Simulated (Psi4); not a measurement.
## Energy and gradient calculation, with input and output: CH6BFSi

System: CH6BFSi, SMILES CB(F)[SiH3].
Method: HF/def2-TZVPP, RHF (Psi4 1.11).

The geometry comes from this level: PBE0-D4/def2-TZVP.

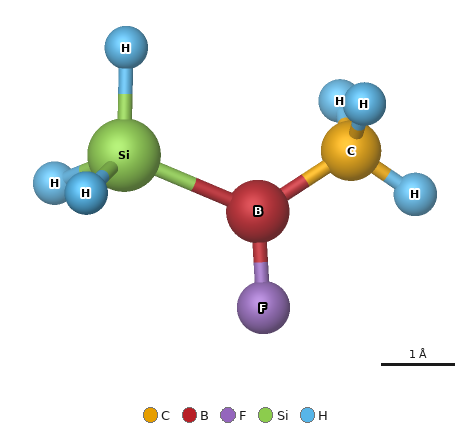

The structure (ball-and-stick view, seen at a tilt).

### The input (ch6bfsi.py)
```python
import psi4

psi4.set_memory('1600 MB')
psi4.set_num_threads(1)
psi4.core.set_output_file('psi4.out', False)

molecule = psi4.geometry("""
C     -0.194700     1.062600    -1.173800
B      0.436400    -0.202200    -0.521600
F      1.334700    -0.902100    -1.212300
Si    -0.009900    -0.900200     1.348500
H     -0.019200     1.937900    -0.537600
H      0.178600     1.270800    -2.178600
H     -1.285200     0.955600    -1.212600
H     -0.585400    -2.272200     1.261900
H     -0.994000    -0.026800     2.045400
H      1.222000    -0.974700     2.183600
symmetry c1
""")

psi4.set_options({
    'basis': 'def2-TZVPP',
    'scf_type': 'df',
})

e = psi4.gradient('scf')
print('gradient / Eh bohr^-1')
print(e.np.round(6))
```

Run as:
```bash
python ch6bfsi.py
```

### The program's output
```
gradient() will perform analytic gradient computation.

   => Loading Basis Set <=

    Name: DEF2-TZVPP
    Role: ORBITAL
    Keyword: BASIS

         ---------------------------------------------------------
                                   SCF
                              RHF Reference
                        1 Threads,   1525 MiB Core
         ---------------------------------------------------------

  ==> Geometry <==

    Molecular point group: c1
    Full point group: C1

    Geometry (in Angstrom), charge = 0, multiplicity = 1:

       Center              X                  Y                   Z               Mass
    ------------   -----------------  -----------------  -----------------  -----------------
         C           -0.537366167146     1.469017954167    -1.126995650158    12.000000000000
         B            0.093733832854     0.204217954167    -0.474795650158    11.009305360000
         F            0.992033832854    -0.495682045833    -1.165495650158    18.998403162730
         SI          -0.352566167146    -0.493782045833     1.395304349842    27.976926534650
         H           -0.361866167146     2.344317954167    -0.490795650158     1.007825032230
         H           -0.164066167146     1.677217954167    -2.131795650158     1.007825032230
         H           -1.627866167146     1.362017954167    -1.165795650158     1.007825032230
         H           -0.928066167146    -1.865782045833     1.308704349842     1.007825032230
         H           -1.336666167146     0.379617954167     2.092204349842     1.007825032230
         H            0.879333832854    -0.568282045833     2.230404349842     1.007825032230

  Running in c1 symmetry.

  Rotational constants: A =      0.27083  B =      0.11903  C =      0.08646 [cm^-1]
  Rotational constants: A =   8119.27133  B =   3568.43802  C =   2591.99025 [MHz]
  Nuclear repulsion =  144.503085641562933

  Charge       = 0
  Multiplicity = 1
  Electrons    = 40
  Nalpha       = 20
  Nbeta        = 20

  ==> Algorithm <==

  SCF Algorithm Type is DF.
  DIIS enabled.
  MOM disabled.
  Fractional occupation disabled.
  Guess Type is SAD.
  Energy threshold   = 1.00e-08
  Density threshold  = 1.00e-08
  Integral threshold = 1.00e-12

  ==> Primary Basis <==

  Basis Set: DEF2-TZVPP
    Blend: DEF2-TZVPP
    Number of shells: 83
    Number of basis functions: 219
    Number of Cartesian functions: 246
    Spherical Harmonics?: true
    Max angular momentum: 3

   => Loading Basis Set <=

    Name: (DEF2-TZVPP AUX)
    Role: JKFIT
    Keyword: DF_BASIS_SCF

  ==> Integral Setup <==

  DFHelper Memory: AOs need 0.166 GiB; user supplied 1.118 GiB.
  SCF_SUBTYPE=INCORE selected. In-core MEM_DF algorithm will be used.
  Using in-core AOs.

  ==> MemDFJK: Density-Fitted J/K Matrices <==

    J tasked:                   Yes
    K tasked:                   Yes
    wK tasked:                   No
    Memory [MiB]:              1144
    Algorithm:                 Core
    Schwarz Cutoff:           1E-12
    Mask sparsity (%):       6.5762
    Fitting Condition:        1E-10

   => Auxiliary Basis Set <=

  Basis Set: (DEF2-TZVPP AUX)
    Blend: DEF2-UNIVERSAL-JKFIT
    Number of shells: 149
    Number of basis functions: 463
    Number of Cartesian functions: 546
    Spherical Harmonics?: true
    Max angular momentum: 4

  Minimum eigenvalue in the overlap matrix is 4.4477895906E-04.
  Reciprocal condition number of the overlap matrix is 5.5389583297E-05.
    Using symmetric orthogonalization.

  ==> Pre-Iterations <==

  SCF Guess: Superposition of Atomic Densities via on-the-fly atomic UHF (no occupation information).

   -------------------------
    Irrep   Nso     Nmo
   -------------------------
     A        219     219
   -------------------------
    Total     219     219
   -------------------------

  ==> Iterations <==

                           Total Energy        Delta E     RMS |[F,P]|

   @DF-RHF iter SAD:  -453.48856952571936   -4.53489e+02   0.00000e+00
   @DF-RHF iter   1:  -454.41575973710678   -9.27190e-01   2.18184e-03 DIIS/ADIIS
   @DF-RHF iter   2:  -454.52338667659245   -1.07627e-01   1.01143e-03 DIIS/ADIIS
   @DF-RHF iter   3:  -454.54313236480976   -1.97457e-02   2.08042e-04 DIIS/ADIIS
   @DF-RHF iter   4:  -454.54541467615650   -2.28231e-03   8.16481e-05 DIIS
   @DF-RHF iter   5:  -454.54568833300050   -2.73657e-04   1.71919e-05 DIIS
   @DF-RHF iter   6:  -454.54570185628313   -1.35233e-05   3.90593e-06 DIIS
   @DF-RHF iter   7:  -454.54570258267034   -7.26387e-07   8.34480e-07 DIIS
   @DF-RHF iter   8:  -454.54570263325445   -5.05841e-08   2.04998e-07 DIIS
   @DF-RHF iter   9:  -454.54570263645343   -3.19898e-09   4.78263e-08 DIIS
   @DF-RHF iter  10:  -454.54570263660759   -1.54159e-10   1.04517e-08 DIIS
   @DF-RHF iter  11:  -454.54570263661452   -6.93490e-12   3.30098e-09 DIIS
  Energy and wave function converged.

  ==> Post-Iterations <==

    Orbital Energies [Eh]
    ---------------------

    Doubly Occupied:

       1A    -68.758462     2A    -26.297728     3A    -11.207601
       4A     -7.656717     5A     -6.110728     6A     -4.216918
       7A     -4.216913     8A     -4.216543     9A     -1.610073
      10A     -0.967119    11A     -0.778980    12A     -0.727082
      13A     -0.681073    14A     -0.671157    15A     -0.579527
      16A     -0.557568    17A     -0.538264    18A     -0.479464
      19A     -0.479065    20A     -0.406845

    Virtual:

      21A      0.085619    22A      0.111055    23A      0.149037
      24A      0.152994    25A      0.166901    26A      0.169966
      27A      0.197877    28A      0.205582    29A      0.208089
      30A      0.257993    31A      0.272234    32A      0.278207
      33A      0.297863    34A      0.301441    35A      0.321168
      36A      0.340832    37A      0.347806    38A      0.372559
      39A      0.415637    40A      0.421208    41A      0.444375
      42A      0.461126    43A      0.478757    44A      0.521402
      45A      0.546690    46A      0.565691    47A      0.584670
      48A      0.627074    49A      0.633799    50A      0.657721
      51A      0.687316    52A      0.714093    53A      0.749205
      54A      0.772595    55A      0.798519    56A      0.818860
      57A      0.820739    58A      0.837720    59A      0.860426
      60A      0.860812    61A      0.913689    62A      0.926749
      63A      0.963712    64A      0.982121    65A      1.025759
      66A      1.037515    67A      1.055771    68A      1.058083
      69A      1.072008    70A      1.090194    71A      1.144364
      72A      1.145912    73A      1.173212    74A      1.204279
      75A      1.214550    76A      1.222326    77A      1.224612
      78A      1.257062    79A      1.310651    80A      1.336894
      81A      1.379376    82A      1.397782    83A      1.401347
      84A      1.433368    85A      1.457377    86A      1.474121
      87A      1.480766    88A      1.525080    89A      1.551406
      90A      1.561588    91A      1.567223    92A      1.603297
      93A      1.613730    94A      1.645987    95A      1.654568
      96A      1.679643    97A      1.688945    98A      1.700697
      99A      1.749737   100A      1.797394   101A      1.833805
     102A      1.865709   103A      1.884954   104A      1.912382
     105A      2.025894   106A      2.046182   107A      2.065397
     108A      2.153489   109A      2.202823   110A      2.219919
     111A      2.241745   112A      2.317616   113A      2.365293
     114A      2.432052   115A      2.469309   116A      2.502298
     117A      2.523257   118A      2.567982   119A      2.668392
     120A      2.752694   121A      2.813746   122A      2.896899
     123A      2.924235   124A      2.990665   125A      3.009733
     126A      3.036159   127A      3.080278   128A      3.092507
     129A      3.135577   130A      3.149222   131A      3.175960
     132A      3.214566   133A      3.308010   134A      3.362197
     135A      3.379424   136A      3.452546   137A      3.456485
     138A      3.497479   139A      3.508737   140A      3.545087
     141A      3.573519   142A      3.626139   143A      3.659666
     144A      3.666507   145A      3.669212   146A      3.682119
     147A      3.769293   148A      3.784301   149A      3.822412
     150A      3.835981   151A      3.848809   152A      3.887894
     153A      3.911647   154A      3.959976   155A      4.005924
     156A      4.011483   157A      4.018922   158A      4.043831
     159A      4.051259   160A      4.093944   161A      4.132955
     162A      4.140844   163A      4.176585   164A      4.184847
     165A      4.227700   166A      4.250535   167A      4.264453
     168A      4.270825   169A      4.297002   170A      4.351464
     171A      4.367031   172A      4.411851   173A      4.412525
     174A      4.457907   175A      4.477292   176A      4.496296
     177A      4.517901   178A      4.586357   179A      4.603632
     180A      4.740190   181A      4.816959   182A      4.871720
     183A      4.889086   184A      4.933112   185A      4.985633
     186A      5.045438   187A      5.092224   188A      5.166742
     189A      5.394106   190A      5.412766   191A      5.481769
     192A      5.488295   193A      5.554110   194A      5.610637
     195A      5.663029   196A      5.719120   197A      5.741772
     198A      5.786261   199A      5.971913   200A      5.977143
     201A      7.132919   202A      7.321899   203A      7.358730
     204A      7.406196   205A      7.407332   206A      7.526562
     207A      7.548896   208A      7.643154   209A      7.744078
     210A      7.821879   211A      9.001004   212A      9.069561
     213A      9.383931   214A      9.508326   215A      9.535338
     216A     12.736177   217A     15.799632   218A     24.607396
     219A     58.991603

    Final Occupation by Irrep:
              A
    DOCC [    20 ]
    NA   [    20 ]
    NB   [    20 ]

  @DF-RHF Final Energy:  -454.54570263661452

   => Energetics <=

    Nuclear Repulsion Energy =            144.5030856415629330
    One-Electron Energy =                -915.7819219300806708
    Two-Electron Energy =                 316.7331336519031879
    Total Energy =                       -454.5457026366145215

Computation Completed

Properties will be evaluated at   0.000000,   0.000000,   0.000000 [a0]

Properties computed using the SCF density matrix

 Multipole Moments:

 ------------------------------------------------------------------------------------
     Multipole            Electronic (a.u.)      Nuclear  (a.u.)        Total (a.u.)
 ------------------------------------------------------------------------------------

 L = 1.  Multiply by 2.5417464519 to convert [e a0] to [Debye]
 Dipole X            :          4.0322203           -4.3508047           -0.3185843
 Dipole Y            :         -2.9258563            3.3830220            0.4571658
 Dipole Z            :         -3.3667702            3.3103731           -0.0563971
 Magnitude           :                                                    0.5600689

 ------------------------------------------------------------------------------------

	total time  =          3 seconds =       0.05 minutes

         ------------------------------------------------------------
                                   SCF GRAD
         ------------------------------------------------------------

  ==> Geometry <==

    Molecular point group: c1
    Full point group: C1

    Geometry (in Angstrom), charge = 0, multiplicity = 1:

       Center              X                  Y                   Z               Mass
    ------------   -----------------  -----------------  -----------------  -----------------
         C           -0.537366167146     1.469017954167    -1.126995650158    12.000000000000
         B            0.093733832854     0.204217954167    -0.474795650158    11.009305360000
         F            0.992033832854    -0.495682045833    -1.165495650158    18.998403162730
         SI          -0.352566167146    -0.493782045833     1.395304349842    27.976926534650
         H           -0.361866167146     2.344317954167    -0.490795650158     1.007825032230
         H           -0.164066167146     1.677217954167    -2.131795650158     1.007825032230
         H           -1.627866167146     1.362017954167    -1.165795650158     1.007825032230
         H           -0.928066167146    -1.865782045833     1.308704349842     1.007825032230
         H           -1.336666167146     0.379617954167     2.092204349842     1.007825032230
         H            0.879333832854    -0.568282045833     2.230404349842     1.007825032230

  Nuclear repulsion =  144.503085641562933

  ==> Basis Set <==

  Basis Set: DEF2-TZVPP
    Blend: DEF2-TZVPP
    Number of shells: 83
    Number of basis functions: 219
    Number of Cartesian functions: 246
    Spherical Harmonics?: true
    Max angular momentum: 3

  ==> DFJKGrad: Density-Fitted SCF Gradients <==

    Gradient:                    1
    J tasked:                  Yes
    K tasked:                  Yes
    wK tasked:                  No
    Integrals threads:           1
    Memory [MiB]:             1144
    Schwarz Cutoff:          1E-12
    Fitting Condition:       1E-10

   => Auxiliary Basis Set <=

  Basis Set: (DEF2-TZVPP AUX)
    Blend: DEF2-UNIVERSAL-JKFIT
    Number of shells: 149
    Number of basis functions: 463
    Number of Cartesian functions: 546
    Spherical Harmonics?: true
    Max angular momentum: 4

  -Total Gradient:
     Atom            X                  Y                   Z
    ------   -----------------  -----------------  -----------------
       1        0.005299919098    -0.009953021430     0.004605065803
       2       -0.008700771815     0.007724619847     0.005110556782
       3        0.005806680709    -0.004814600029    -0.004010333390
       4        0.001120688504     0.004302458889    -0.008239025290
       5        0.000129771113     0.004114677294     0.003675272486
       6        0.002237532760     0.000885885825    -0.005499471862
       7       -0.005461123296    -0.000242085122     0.000675763987
       8       -0.001135051993    -0.003354443449    -0.000088373766
       9       -0.002234354385     0.001818906038     0.001770670088
      10        0.002936709302    -0.000482397861     0.001999875156

	total time  =          4 seconds =       0.07 minutes
```

### Standard output
```
gradient / Eh bohr^-1
[[ 5.300e-03 -9.953e-03  4.605e-03]
 [-8.701e-03  7.725e-03  5.111e-03]
 [ 5.807e-03 -4.815e-03 -4.010e-03]
 [ 1.121e-03  4.302e-03 -8.239e-03]
 [ 1.300e-04  4.115e-03  3.675e-03]
 [ 2.238e-03  8.860e-04 -5.499e-03]
 [-5.461e-03 -2.420e-04  6.760e-04]
 [-1.135e-03 -3.354e-03 -8.800e-05]
 [-2.234e-03  1.819e-03  1.771e-03]
 [ 2.937e-03 -4.820e-04  2.000e-03]]
```

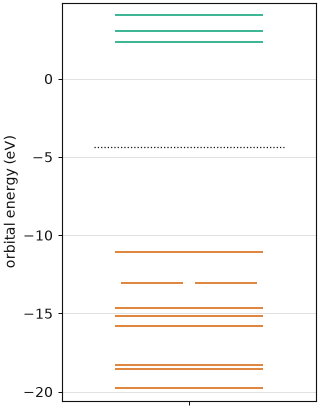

Orbital energies near the frontier; the dotted line parts filled from empty levels, and levels within 0.02 eV of each other stand side by side. Highest filled −11.07 eV, lowest empty 2.33 eV, 13.40 eV apart.

### Results in brief

- outcome: converged
- total energy: −454.545703 hartree
- basis functions: 219
- largest force: 0.653 eV/Å
- HOMO: −11.07 eV
- LUMO: 2.33 eV
- dipole moment: 1.42 D
- hardware: 1 thread of Intel Xeon @ 2.50GHz (Skylake/Cascade Lake), 16 GiB of memory available, shared host
- wall time: 9.3 s
- peak memory: 0.4 GiB
